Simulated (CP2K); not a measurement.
# PM6 run of SiH2SCl2 (SMILES S[SiH](Cl)Cl)

Aim: the energy difference between two shapes of SiH2SCl2 at PM6, from 2 runs. The job is set up through an ASE script.

Program for the calculation: CP2K 2026.2.

**1. The molecule**

SiH2SCl2 has 6 atoms, charge 0, and is taken as a singlet. SMILES: `S[SiH](Cl)Cl`. The coordinates come from a PBE0-D4/def2-TZVP relaxation. This is one conformer, not always the lowest.

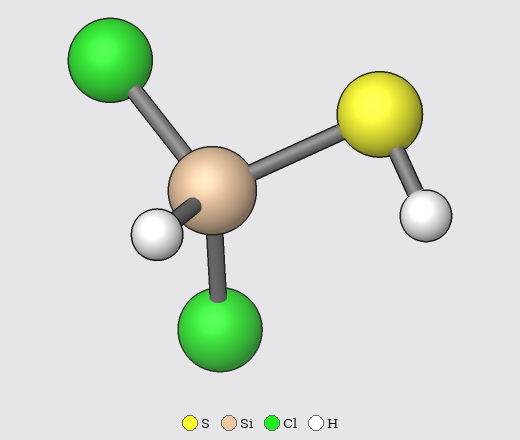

Viewed from a chosen angle; sulfur yellow, silicon light orange, chlorine green, hydrogen white.

**2. Energy and gradient at PM6**

molecule.xyz

```xyz
6

S     -1.479200     0.743900    -0.447400
Si     0.298900    -0.115500     0.304700
Cl    -0.078900    -0.550300     2.257200
Cl     0.810100    -1.815900    -0.703600
H     -0.968900     0.884900    -1.684800
H      1.460000     0.788900     0.227800
```

job.py

```python
import numpy as np
from ase.io import read
from ase.calculators.cp2k import CP2K

atoms = read("molecule.xyz")
atoms.set_cell([10.9, 10.7, 11.9])
atoms.center()
cp2k_input = """
&FORCE_EVAL
   METHOD Quickstep
   &DFT
      &QS
         METHOD PM6
         EPS_DEFAULT 1.0E-10
         &SE
            &COULOMB
               CUTOFF [angstrom] 50
               RC_RANGE [angstrom] 0
            &END COULOMB
            &EXCHANGE
               CUTOFF [angstrom] 50
               RC_RANGE [angstrom] 0
            &END EXCHANGE
         &END SE
      &END QS
      &POISSON
         PERIODIC NONE
         POISSON_SOLVER ANALYTIC
      &END POISSON
      &SCF
         SCF_GUESS ATOMIC
         EPS_SCF 1.0E-06
         MAX_SCF 150
         &DIAGONALIZATION
            ALGORITHM STANDARD
         &END DIAGONALIZATION
         &MIXING
            METHOD DIRECT_P_MIXING
            ALPHA 0.4
         &END MIXING
      &END SCF
      &PRINT
         &MOMENTS
            PERIODIC F
            REFERENCE COM
            MAX_MOMENT 1
         &END MOMENTS
         &MO ON
            ENERGIES T
            OCCUPATION_NUMBERS T
            NDIGITS 6
            &EACH
               QS_SCF 0
            &END EACH
            ADD_LAST NUMERIC
         &END MO
         &HIRSHFELD OFF
         &END HIRSHFELD
      &END PRINT
   &END DFT
   &SUBSYS
   &END SUBSYS
&END FORCE_EVAL
"""
calc = CP2K(command="cp2k.psmp -s", label="job", inp=cp2k_input, basis_set=None, basis_set_file=None, potential_file=None, pseudo_potential=None, xc=None, cutoff=None, max_scf=None, charge=None, uks=False,
            force_eval_method=None, print_level="LOW", poisson_solver=None, stress_tensor=False)
atoms.calc = calc
print("E / eV:", round(atoms.get_potential_energy(), 6))
forces = atoms.get_forces()
print(np.array2string(forces, precision=5, suppress_small=True))
print("largest force / (eV/A): %.4f" % np.linalg.norm(forces, axis=1).max())
```

Started as:

```console
$ OMP_NUM_THREADS=1 python job.py
```

Log:

```text
E / eV: -786.765283
[[-0.09196  0.14774  0.17238]
 [ 0.25845 -0.22853  0.27234]
 [ 0.145    0.01853  0.05686]
 [ 0.07221  0.11533  0.02893]
 [-0.00374  0.13994 -0.51271]
 [-0.37997 -0.193   -0.0178 ]]
largest force / (eV/A): 0.5315
```

job.out:

```text
CP2K| version string:                                       CP2K version 2026.2
 CP2K| Input file name                                                   job.inp

 GLOBAL| Basis set file name                                           BASIS_SET
 GLOBAL| Potential file name                                           POTENTIAL
 GLOBAL| Coordinate file name                                      __STD_INPUT__
 GLOBAL| Method name                                                        CP2K
 GLOBAL| Project name                                                        job
 GLOBAL| Run type                                                   ENERGY_FORCE
 GLOBAL| FFT library                                                       FFTW3
 GLOBAL| Diagonalization library                                       ScaLAPACK
 GLOBAL| Global print level                                                  LOW
 GLOBAL| Total number of message passing processes                             1
 GLOBAL| Number of threads for this process                                    1
 GLOBAL| CPU model name                                                  UNKNOWN

 GENERATE|  Preliminary Number of Bonds generated:                             0
 GENERATE|  Achieved consistency in connectivity generation.

[... 3 lines left out ...]
 *** WARNING in qs_kind_types.F:2264 :: Information provided in the input ***
[... 5 lines left out ...]
 *** WARNING in qs_kind_types.F:2264 :: Information provided in the input ***
[... 83 lines left out ...]
  *** SCF run converged in    26 steps ***
[... 9 lines left out ...]
  Heat of formation [kcal/mol]:                               -84.60347130641335
[... 13 lines left out ...]
 SE_DIPOLE| Moment [a.u.]          -0.33436022      -0.36681613       0.42935208
[... 1 line left out ...]
 SE_DIPOLE| Derivative [a.u.]       0.00000000       0.00000000       0.00000000
[... 27 lines left out ...]
 -------------------------------------------------------------------------------
```

Wall time 1.2 s (1 thread of Arm Neoverse N1, shared host); peak memory 0.14 GiB.

**3. The distorted shape at the same level**

molecule.xyz

```xyz
6

S     -1.582456     0.667379    -0.478003
Si     0.315692    -0.129255     0.404489
Cl     0.001152    -0.561174     2.281351
Cl     0.804277    -1.700760    -0.699119
H     -1.011236     0.889012    -1.686507
H      1.416253     0.781181     0.168716
```

calc.py

```python
import numpy as np
from ase.io import read
from ase.calculators.cp2k import CP2K

atoms = read("molecule.xyz")
atoms.set_cell([11.0, 10.6, 12.0])
atoms.center()
template = """
&FORCE_EVAL
  METHOD QUICKSTEP
  &DFT
    CHARGE 0
    MULTIPLICITY 1
    &QS
      METHOD PM6
      EPS_DEFAULT 1.0E-10
      &SE
        &COULOMB
          CUTOFF [angstrom] 50
          RC_RANGE [angstrom] 0
        &END COULOMB
        &EXCHANGE
          CUTOFF [angstrom] 50
          RC_RANGE [angstrom] 0
        &END EXCHANGE
      &END SE
    &END QS
    &POISSON
      PERIODIC NONE
      POISSON_SOLVER ANALYTIC
    &END POISSON
    &SCF
      SCF_GUESS ATOMIC
      EPS_SCF 1.0E-06
      MAX_SCF 150
      &DIAGONALIZATION
        ALGORITHM STANDARD
      &END DIAGONALIZATION
      &MIXING
        METHOD DIRECT_P_MIXING
        ALPHA 0.4
      &END MIXING
    &END SCF
    &PRINT
      &MOMENTS
        PERIODIC F
        REFERENCE COM
        MAX_MOMENT 1
      &END MOMENTS
      &MO ON
        ENERGIES T
        OCCUPATION_NUMBERS T
        NDIGITS 6
        &EACH
          QS_SCF 0
        &END EACH
        ADD_LAST NUMERIC
      &END MO
      &HIRSHFELD OFF
      &END HIRSHFELD
    &END PRINT
  &END DFT
  &SUBSYS
  &END SUBSYS
&END FORCE_EVAL
"""
cp2k = CP2K(command="cp2k.psmp -s", label="gas", inp=template, basis_set=None, basis_set_file=None, potential_file=None, pseudo_potential=None, xc=None, cutoff=None, max_scf=None, charge=None, uks=False,
            force_eval_method=None, print_level="LOW", poisson_solver=None, stress_tensor=False)
atoms.calc = cp2k
print("E / eV:", round(atoms.get_potential_energy(), 6))
forces = atoms.get_forces()
print(np.array2string(forces, precision=5, suppress_small=True))
print("largest force / (eV/A): %.4f" % np.linalg.norm(forces, axis=1).max())
```

Started as:

```console
$ OMP_NUM_THREADS=1 python calc.py
```

Log:

```text
E / eV: -786.59662
[[ 1.12343 -0.26163  0.65314]
 [-1.2843   1.03994 -1.7234 ]
 [-0.04833 -0.1907   1.34376]
 [ 0.33248 -0.8527  -0.38644]
 [-0.06089  0.06475 -0.17298]
 [-0.06238  0.20034  0.28592]]
largest force / (eV/A): 2.3877
```

gas.out:

```text
CP2K| version string:                                       CP2K version 2026.2
 CP2K| Input file name                                                   gas.inp

 GLOBAL| Basis set file name                                           BASIS_SET
 GLOBAL| Potential file name                                           POTENTIAL
 GLOBAL| Coordinate file name                                      __STD_INPUT__
 GLOBAL| Method name                                                        CP2K
 GLOBAL| Project name                                                        gas
 GLOBAL| Run type                                                   ENERGY_FORCE
 GLOBAL| FFT library                                                       FFTW3
 GLOBAL| Diagonalization library                                       ScaLAPACK
 GLOBAL| Global print level                                                  LOW
 GLOBAL| Total number of message passing processes                             1
 GLOBAL| Number of threads for this process                                    1
 GLOBAL| CPU model name                                                  UNKNOWN

 GENERATE|  Preliminary Number of Bonds generated:                             0
 GENERATE|  Achieved consistency in connectivity generation.

[... 3 lines left out ...]
 *** WARNING in qs_kind_types.F:2264 :: Information provided in the input ***
[... 5 lines left out ...]
 *** WARNING in qs_kind_types.F:2264 :: Information provided in the input ***
[... 83 lines left out ...]
  *** SCF run converged in    26 steps ***
[... 9 lines left out ...]
  Heat of formation [kcal/mol]:                               -80.71400308859130
[... 13 lines left out ...]
 SE_DIPOLE| Moment [a.u.]          -0.65338680      -0.07796629      -0.02095794
[... 1 line left out ...]
 SE_DIPOLE| Derivative [a.u.]       0.00000000       0.00000000       0.00000000
[... 27 lines left out ...]
 -------------------------------------------------------------------------------
```

Run time: 1.2 s. Hardware: 1 thread of Arm Neoverse N1, shared host; peak memory 0.14 GiB.

**4. Outcome**

Level: PM6.

| quantity | value |
| --- | --- |
| first shape: total energy | -28.91309 Eh |
| first shape: dipole moment | 1.67 D |
| first shape: HOMO energy | -9.86 eV |
| first shape: heat of formation | -84.6 kcal/mol |
| distorted shape: total energy | -28.90690 Eh |
| distorted shape: dipole moment | 1.67 D |
| distorted shape: HOMO energy | -9.48 eV |
| distorted shape: heat of formation | -80.7 kcal/mol |
| energy change with the atoms displaced | 0.169 eV |

With the atoms displaced the energy rises by 0.17 eV (3.9 kcal/mol). The first shape isn't relaxed at this level, so the change isn't measured from a minimum.
